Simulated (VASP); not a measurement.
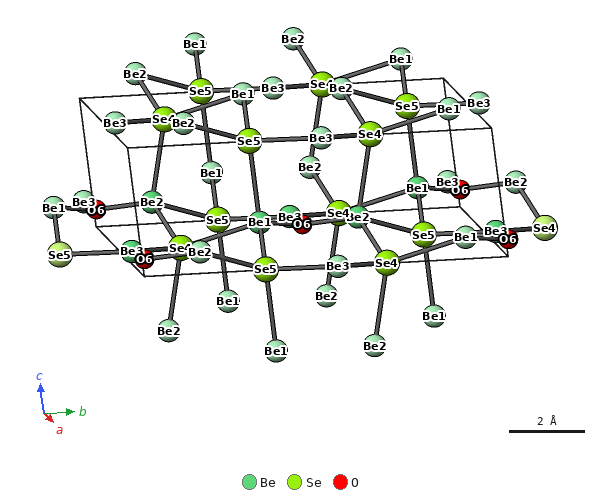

The structure (ball-and-stick view of the cell 2 times as large as that of the calculation, set on its symmetry axes, seen slightly off an axis; neighbours outside the cell are drawn fainter; atoms are numbered from 1 in the order of the input). An atom can appear more than once, as a periodic image. Near neighbours in the periodic cell (some may lie outside the picture): Be has 1 O at 1.59 Å and 3 Se at 2.27 to 2.33 Å; Be has 1 O at 1.52 Å and 2 Se at 2.19 Å; Se has 4 Be at 2.19 to 2.33 Å; O has 3 Be at 1.52 to 1.59 Å.

**Single-point calculation, with input and output: Be₃Se₂O (part 1 of 2)**

The run: single-point calculation of Be₃Se₂O (Cm, 6 atoms in the cell). Method and program: Kohn-Sham DFT of a periodic cell, r2SCAN, VASP PAW PBE potentials, recommended, no spin polarisation (VASP 6.6.1).

The structure was built on a prototype by a generator; it need not be a known phase.

OSZICAR:
```
N       E                     dE             d eps       ncg     rms          rms(c)
DAV:   1     0.605799604744E+02    0.60580E+02   -0.10448E+04  3738   0.100E+03
DAV:   2    -0.557169546259E+02   -0.11630E+03   -0.11140E+03  4733   0.197E+02
DAV:   3    -0.631725144115E+02   -0.74556E+01   -0.74175E+01  4901   0.526E+01
DAV:   4    -0.632395624807E+02   -0.67048E-01   -0.67011E-01  4804   0.554E+00
DAV:   5    -0.632400391145E+02   -0.47663E-03   -0.47660E-03  4903   0.471E-01    0.916E+00
DAV:   6    -0.572845100465E+02    0.59555E+01   -0.54646E+00  4657   0.139E+01    0.429E+00
DAV:   7    -0.557533442973E+02    0.15312E+01   -0.80971E-01  4442   0.671E+00    0.271E+00
DAV:   8    -0.578346102652E+02   -0.20813E+01   -0.11430E+00  4086   0.628E+00    0.111E+00
DAV:   9    -0.562312768345E+02    0.16033E+01   -0.35600E-01  3793   0.405E+00    0.429E-01
DAV:  10    -0.562259336763E+02    0.53432E-02   -0.12534E-01  3868   0.304E+00    0.202E-01
DAV:  11    -0.562447171715E+02   -0.18783E-01   -0.76664E-02  3873   0.236E+00    0.102E-01
DAV:  12    -0.562381828598E+02    0.65343E-02   -0.14736E-02  4543   0.102E+00    0.113E-01
DAV:  13    -0.562353892706E+02    0.27936E-02   -0.11807E-02  3903   0.979E-01    0.397E-02
DAV:  14    -0.562509676952E+02   -0.15578E-01   -0.54257E-03  3873   0.565E-01    0.499E-02
DAV:  15    -0.562512830125E+02   -0.31532E-03   -0.34055E-04  4513   0.188E-01    0.188E-02
DAV:  16    -0.562511967486E+02    0.86264E-04   -0.18545E-04  4098   0.103E-01    0.625E-03
DAV:  17    -0.562513377487E+02   -0.14100E-03   -0.33078E-05  4163   0.513E-02    0.343E-03
DAV:  18    -0.562513577352E+02   -0.19987E-04   -0.63792E-06  4468   0.238E-02    0.326E-03
DAV:  19    -0.562513502312E+02    0.75040E-05   -0.31463E-06  4323   0.146E-02    0.228E-03
DAV:  20    -0.562513626681E+02   -0.12437E-04   -0.61238E-06  3953   0.228E-02    0.401E-03
DAV:  21    -0.562513626019E+02    0.66242E-07   -0.70387E-07  3346   0.821E-03
   1 F= -.56251363E+02 E0= -.56251363E+02  d E =-.594045E-22
```

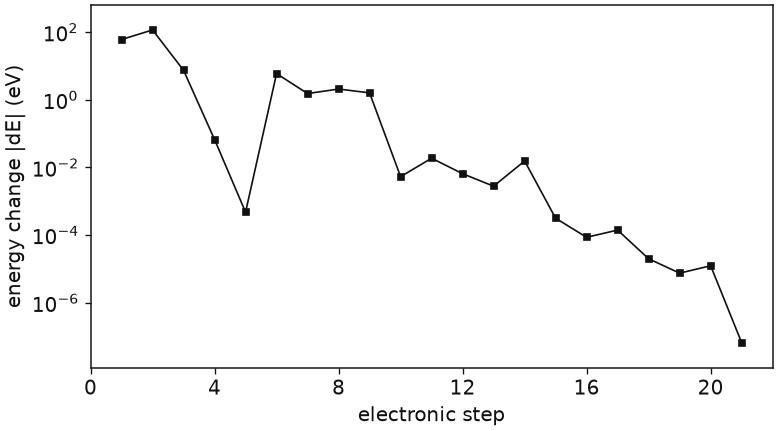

Convergence of the self-consistent field: energy change |dE| against the electronic step. It takes 21 electronic steps. The density is held fixed in the first few steps, and dE rises again when its update begins.

Parts of OUTCAR:
```
SYSTEM = Be3Se2O
   PREC = Accurate
   ENCUT = 520
   EDIFF = 1E-6
   ISMEAR = 0
   LREAL = .FALSE.
   LASPH = .TRUE.
   NELM = 150
   ISIF = 2
   METAGGA = R2SCAN

 ion  position               nearest neighbor table
   1  0.906  0.635  0.740-   6 1.59   5 2.27   4 2.28   5 2.33
   2  0.635  0.906  0.740-   6 1.59   4 2.27   5 2.28   4 2.33
   3  0.219  0.219  0.889-   6 1.52   5 2.19   4 2.19
   4  0.326  0.659  0.993-   3 2.19   2 2.27   1 2.28   2 2.33
   5  0.659  0.326  0.993-   3 2.19   1 2.27   2 2.28   1 2.33
   6  0.940  0.940  0.842-   3 1.52   2 1.59   1 1.59

  LATTYP: Found a base centered monoclinic cell.
 ALAT       =     5.7673826936
 B/A-ratio  =     1.7419607439
 C/A-ratio  =     0.6366437782
 COS(beta)  =    -0.5427270856

  Lattice vectors:

 A1 = (   2.8836912213,  -5.0232771236,   0.0008507605)
 A2 = (   2.8836912213,   5.0232771236,   0.0008507605)
 A3 = (  -1.9936778684,   0.0000000000,   3.0833635962)

Analysis of symmetry for initial positions (statically):
=====================================================================
 Subroutine PRICEL returns:
 Original cell was already a primitive cell.

 Routine SETGRP: Setting up the symmetry group for a
 base centered monoclinic supercell.

 Subroutine GETGRP returns: Found  2 space group operations
 (whereof  2 operations were pure point group operations)
 out of a pool of  4 trial point group operations.

The static configuration has the point symmetry C_1h.

Analysis of symmetry for dynamics (positions and initial velocities):
=====================================================================
 Subroutine PRICEL returns:
 Original cell was already a primitive cell.

 Routine SETGRP: Setting up the symmetry group for a
 base centered monoclinic supercell.

 Subroutine GETGRP returns: Found  2 space group operations
 (whereof  2 operations were pure point group operations)
 out of a pool of  4 trial point group operations.

The dynamic configuration has the point symmetry C_1h.

 Subroutine INISYM returns: Found  2 space group operations
 (whereof  2 operations are pure point group operations),
 and found     1 'primitive' translations

----------------------------------------------------------------------------------------

                                     Primitive cell

  volume of cell :      89.3457

  direct lattice vectors                    reciprocal lattice vectors
     2.883691221 -5.023277124  0.000850760     0.173355814 -0.099536615  0.112090462
     2.883691221  5.023277124  0.000850760     0.173355814  0.099536615  0.112090462
    -1.993677868  0.000000000  3.083363596    -0.000095665  0.000000000  0.324259285

  length of vectors
     5.792148897  5.792148897  3.671768308     0.229181254  0.229181254  0.324259299

  position of ions in fractional coordinates (direct lattice)
     0.905565306  0.635224636  0.740061025
     0.635224636  0.905565306  0.740061025
     0.218731387  0.218731387  0.889302586
     0.325716375  0.658643069  0.993069272
     0.658643069  0.325716375  0.993069272
     0.939573647  0.939573647  0.842267042

  ion indices of the primitive-cell ions
   primitive index   ion index
                 1           1
                 2           2
                 3           3
                 4           4
                 5           5
                 6           6

----------------------------------------------------------------------------------------

 KPOINTS: regular mesh

Automatic generation of k-mesh.
 Grid dimensions read from file:
 generate k-points for:    6    6    8

 Generating k-lattice:

  Cartesian coordinates                     Fractional coordinates (reciprocal lattice)
     0.028892636 -0.016589436  0.018681744     0.166666667  0.000000000  0.000000000
     0.028892636  0.016589436  0.018681744     0.000000000  0.166666667  0.000000000
    -0.000011958  0.000000000  0.040532411     0.000000000  0.000000000  0.125000000

  Length of vectors
     0.038196876  0.038196876  0.040532412

  Shift w.r.t. Gamma in fractional coordinates (k-lattice)
     0.000000000  0.000000000  0.000000000

 Subroutine IBZKPT returns following result:
 ===========================================

 Found     89 irreducible k-points:

 Following reciprocal coordinates:
            Coordinates               Weight
  0.000000  0.000000  0.000000      1.000000
  0.166667  0.000000 -0.000000      4.000000
  0.333333 -0.000000 -0.000000      4.000000
  0.500000  0.000000 -0.000000      2.000000
  0.166667  0.166667 -0.000000      2.000000
  0.333333  0.166667 -0.000000      4.000000
  0.500000  0.166667 -0.000000      4.000000
 -0.333333  0.166667  0.000000      4.000000
 -0.166667  0.166667  0.000000      2.000000
  0.333333  0.333333 -0.000000      2.000000
  0.500000  0.333333 -0.000000      4.000000
 -0.333333  0.333333  0.000000      2.000000
  0.500000  0.500000 -0.000000      1.000000
  0.000000  0.000000  0.125000      2.000000
  0.166667  0.000000  0.125000      4.000000
  0.333333 -0.000000  0.125000      4.000000
  0.500000  0.000000  0.125000      4.000000
 -0.333333  0.000000  0.125000      4.000000
 -0.166667  0.000000  0.125000      4.000000
  0.166667  0.166667  0.125000      2.000000
  0.333333  0.166667  0.125000      4.000000
  0.500000  0.166667  0.125000      4.000000
 -0.333333  0.166667  0.125000      4.000000
 -0.166667  0.166667  0.125000      4.000000
 [... further k-points ...]
   k-points           NKPTS =     89   k-points in BZ     NKDIM =     89   number of bands    NBANDS=     21
   number of dos      NEDOS =    301   number of ions     NIONS =      6
   total plane-waves  NPLWV =  64512
   dimension x,y,z NGX =    48 NGY =   48 NGZ =   28
   dimension x,y,z NGXF=    96 NGYF=   96 NGZF=   56
   ions per type =               3   2   1
   NGX,Y,Z   is equivalent  to a cutoff of  13.78, 13.78, 12.68 a.u.
   NGXF,Y,Z  is equivalent  to a cutoff of  27.55, 27.55, 25.36 a.u.
 SYSTEM =  Be3Se2O
   PREC   = accura    normal or accurate (medium, high low for compatibility)
   ISTART =      0    job   : 0-new  1-cont  2-samecut
   ICHARG =      2    charge: 1-file 2-atom 10-const
   ISPIN  =      1    spin polarized calculation?
   LNONCOLLINEAR =      F non collinear calculations
   LSORBIT =      F    spin-orbit coupling
   LASPH  =      T    aspherical Exc in radial PAW
   ENCUT  =  520.0 eV  38.22 Ry    6.18 a.u.  10.77 10.77  6.83*2*pi/ulx,y,z
   NELM   =    150;   NELMIN=  2; NELMDL= -5     # of ELM steps
   EDIFF  = 0.1E-05   stopping-criterion for ELM
   LREAL  =      F    real-space projection
   EDIFFG = 0.1E-04   stopping-criterion for IOM
   NSW    =      0    number of steps for IOM
   IBRION =     -1    ionic relax: 0-MD 1-quasi-New 2-CG
   NFREE  =      0    steps in history (QN), initial steepest desc. (CG)
   ISIF   =      2    stress and relaxation
   ISYM   =      2    0-nonsym 1-usesym 2-fastsym
   POTIM  = 0.5000    time-step for ionic-motion
   TEBEG  =    0.0;   TEEND  =   0.0 temperature during run
   PSTRESS=    0.0 pullay stress
   NELECT =      24.0000    total number of electrons
   NUPDOWN=      -1.0000    fix difference up-down
   EMIN   =  10.00;   EMAX   =-10.00  energy-range for DOS
   EFERMI =   0.00;   METHOD = LEGACY
   ISMEAR =     0;   SIGMA  =   0.03  broadening in eV -4-tet -1-fermi 0-gaus
   EFERMI_NEDOS =   21; number of points for ismear=-14 and -15
   IALGO  =     38    algorithm
   IMIX   =      4    mixing-type and parameters
     AMIX     =   0.40;   BMIX     =  1.00
     AMIX_MAG =   1.60;   BMIX_MAG =  1.00
  volume/ion in A,a.u.               =      14.89       100.49
  Fermi-wavevector in a.u.,A,eV,Ry     =   1.056300  1.996118 15.180978  1.115770
  Thomas-Fermi vector in A             =   2.191531
   LORBIT       =      0    0 simple, 1 ext, 2 COOP (PROOUT), +10 PAW based schemes
   METAGGA = R2SCAN    functional components
   LHFCALC =     F    Hartree Fock is set to
   AEXX    =    0.0000 exact exchange contribution
   IVDW    =     0    specifies the selected vdW correction
   LEPSILON=     F    determine dielectric tensor
   LRPA    =     F    only Hartree local field effects (RPA)
 non-spin polarized calculation
 Gauss-broadening in eV      SIGMA  =   0.03
  energy-cutoff  :      520.00
  volume of cell :       89.35
 maximum number of plane-waves:      2421
 NGX is ok and might be reduce to    48
   NGX = 21   NGY = 21   NGZ = 13

 number of electron      23.9999998 magnetization

 Free energy of the ion-electron system (eV)
  ---------------------------------------------------
  ext. energy  EPLUGINS =         0.00000000
  ---------------------------------------------------
  free energy    TOTEN  =       -56.25136260 eV
```

Cost: the r2SCAN single point behind this (6 atoms in its input) needed 2.6 min of wall time on 4 MPI ranks of AMD EPYC 9R45 (Zen 5). Launch command: `mpirun -np 4 vasp_std > vasp.out`. The host was shared with other jobs, which can slow a run.
